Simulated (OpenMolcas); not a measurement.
# quartet MgH, step by step

Aim: the energy (UHF/pcseg-0), then the energy (CASSCF(3,3)/pcseg-0), then the energy (CASPT2(3,3)/pcseg-0), then the energy (SC-NEVPT2(3,3)/pcseg-0), then the energy (MRCI(3,3)/pcseg-0) of quartet MgH. 

The results are computed with OpenMolcas 26.06.

### Step 1. The molecule

The species is MgH (2 atoms), meant as a quartet with charge 0. As SMILES of the parent species, `[MgH]`. Geometry: relaxed at PBE0-D4/def2-TZVP. That shape belongs to the parent species and isn't relaxed for this state.

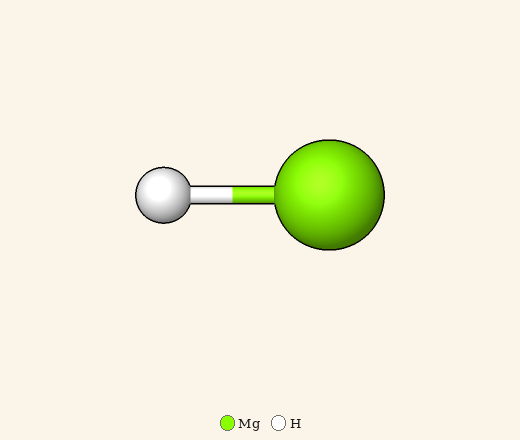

Viewed from a chosen angle; magnesium green, hydrogen white.

### Step 2. A single-point energy at UHF/pcseg-0 (run 1)

step1.input

```
>>> EXPORT MOLCAS_PRINT=2

&GATEWAY
  BasLib
  $CurrDir
  Coord
  2
  angstrom
  Mg      -0.742670       0.243830      -0.385720
  H        0.742670      -0.243830       0.385720
  Basis
  pcseg-0
  Group
  NoSym

&SEWARD

&SCF
  UHF
  Spin
  4
  Scramble
  0.25
  PrOrbitals
  1 1
```

The basis set pcseg-0 is read from a file made from the Basis Set Exchange's data (not shown).

Run with:

```
$ export MOLCAS_MEM=1860
$ pymolcas step1.input > step1.log
```

Output, shortened:

```text
--- Start Module: gateway ---
[...]
--- Stop Module: gateway /rc=_RC_ALL_IS_WELL_ ---
--- Start Module: seward ---
[...]
      Basis functions           12
--- Stop Module: seward /rc=_RC_ALL_IS_WELL_ ---
--- Start Module: scf ---
[...]
       Convergence after  15 Iterations
[...]
::    Total SCF energy                               -199.6530676247
[...]
      Total spin, S                                     1.5000088900
[...]
      Total electronic charge=   13.000000
      Total            charge=   -0.000000
[...]
      Dipole Moment (debye):
      Origin of the operator (angstrom)=   -0.6828    0.2242   -0.3546
                   X=  1.7228E+00               Y= -5.6563E-01               Z=  8.9478E-01           Total=  2.0220E+00
      Quadrupole Moment (debye*angstrom):
[...]
--- Stop Module: scf /rc=_RC_ALL_IS_WELL_ ---
[...]
```

Wall time 1.8 s (1 thread of Arm Neoverse V1, shared host); peak memory 0.37 GiB.

### Step 3. The energy at CASSCF(3,3)/pcseg-0 (run 2)

step2.inp

```
* HMg CASSCF
>>> EXPORT MOLCAS_PRINT=2
&GATEWAY
BASLIB = $CurrDir
COORD
2
angstrom
Mg      -0.742670       0.243830      -0.385720
H        0.742670      -0.243830       0.385720
BASIS = pcseg-0
GROUP = NoSym
&SEWARD
&RASSCF
FILEORB = $CurrDir/step1.UnaOrb
SPIN = 4
NACTEL = 3 0 0
INACTIVE = 5
RAS2 = 3
ORBLISTING = Nothing
ORBAPPEAR = Compact
```

The basis set pcseg-0 is read from a file made from the Basis Set Exchange's data (not shown).

Run with:

```
$ export MOLCAS_MEM=1860
$ pymolcas step2.inp > step2.log
```

Output, shortened:

```text
--- Start Module: gateway ---
[...]
--- Stop Module: gateway /rc=_RC_ALL_IS_WELL_ ---
--- Start Module: seward ---
[...]
      Basis functions           12
--- Stop Module: seward /rc=_RC_ALL_IS_WELL_ ---
--- Start Module: rasscf ---
[...]
      Number of active orbitals                  3
[...]
      Spin quantum number                      1.5
[...]
      Active orbitals                            3
[...]
      Number of CSFs                             1
[...]
      Number of root(s) required                 1
[...]
      Convergence after  8 iterations
[...]
      printout of CI-coefficients larger than  0.05 for root  1
      energy=    -199.653031
      conf/sym  111     Coeff  Weight
             1  uuu   1.00000 1.00000
      Natural orbitals and occupation numbers for root  1
      sym 1:   1.000000   1.000000   1.000000
      ************************************************************************************************************************
      *                                                    Final results                                                     *
[...]
::    RASSCF root number  1 Total energy:   -199.65303074
[...]
      Total electronic charge=   13.000000
      Total            charge=   -0.000000
[...]
      Dipole Moment (debye):
      Origin of the operator (angstrom)=   -0.6828    0.2242   -0.3546
                   X=  1.7234E+00               Y= -5.6591E-01               Z=  8.9494E-01           Total=  2.0227E+00
      Quadrupole Moment (debye*angstrom):
[...]
--- Stop Module: rasscf /rc=_RC_ALL_IS_WELL_ ---
[...]
```

Run time: 1.7 s. Hardware: 1 thread of Arm Neoverse V1, shared host; peak memory 0.37 GiB.

### Step 4. The energy at CASPT2(3,3)/pcseg-0 (run 3)

step3.inp

```
&GATEWAY
 BasLib = $CurrDir
 Coord
 2
 angstrom
 Mg      -0.742670       0.243830      -0.385720
 H        0.742670      -0.243830       0.385720
 Basis = pcseg-0
 Group = NoSym

&SEWARD

&RASSCF
 FileOrb = $CurrDir/step2.RasOrb
 Spin = 4
 Nactel = 3 0 0
 Inactive = 5
 Ras2 = 3
 OrbListing = Nothing
 OrbAppear = Compact

&CASPT2
 Imaginary = 0.1
 Frozen = 1
```

The basis set pcseg-0 is read from a file made from the Basis Set Exchange's data (not shown).

Run with:

```
$ export MOLCAS_MEM=1860
$ pymolcas step3.inp > step3.log
```

Output, shortened:

```text
--- Start Module: gateway ---
[...]
--- Stop Module: gateway /rc=_RC_ALL_IS_WELL_ ---
[...]
      Basis functions           12
[...]
--- Start Module: rasscf ---
[...]
      Number of active orbitals                  3
[...]
      Spin quantum number                      1.5
[...]
      Active orbitals                            3
[...]
      Number of CSFs                             1
[...]
      Number of root(s) required                 1
[...]
      Convergence after  4 iterations
[...]
      printout of CI-coefficients larger than  0.05 for root  1
      energy=    -199.653031
      conf/sym  111     Coeff  Weight
             1  uuu   1.00000 1.00000
      Natural orbitals and occupation numbers for root  1
      sym 1:   1.000000   1.000000   1.000000
      ************************************************************************************************************************
      *                                                    Final results                                                     *
[...]
::    RASSCF root number  1 Total energy:   -199.65303074
[...]
      Total electronic charge=   13.000000
      Total            charge=   -0.000000
[...]
      Dipole Moment (debye):
      Origin of the operator (angstrom)=   -0.6828    0.2242   -0.3546
                   X=  1.7234E+00               Y= -5.6583E-01               Z=  8.9503E-01           Total=  2.0227E+00
      Quadrupole Moment (debye*angstrom):
[...]
--- Stop Module: rasscf /rc=_RC_ALL_IS_WELL_ ---
--- Start Module: caspt2 ---
[...]
 ###    WARNING: User changed nr of frozen orbitals.                         ###
 ###############################################################################
[...]
      E2 (Variational):          -0.0027430015
      Total energy:            -199.6557737404
[...]
      Reference weight:           0.99937
[...]
::    CASPT2 Root  1     Total energy:   -199.65577374
[...]
--- Stop Module: caspt2 /rc=_RC_ALL_IS_WELL_ ---
[...]
```

It took 1.9 s on 1 thread of Arm Neoverse V1, shared host; peak memory 0.37 GiB.

(Continued in part 2 of 2.)
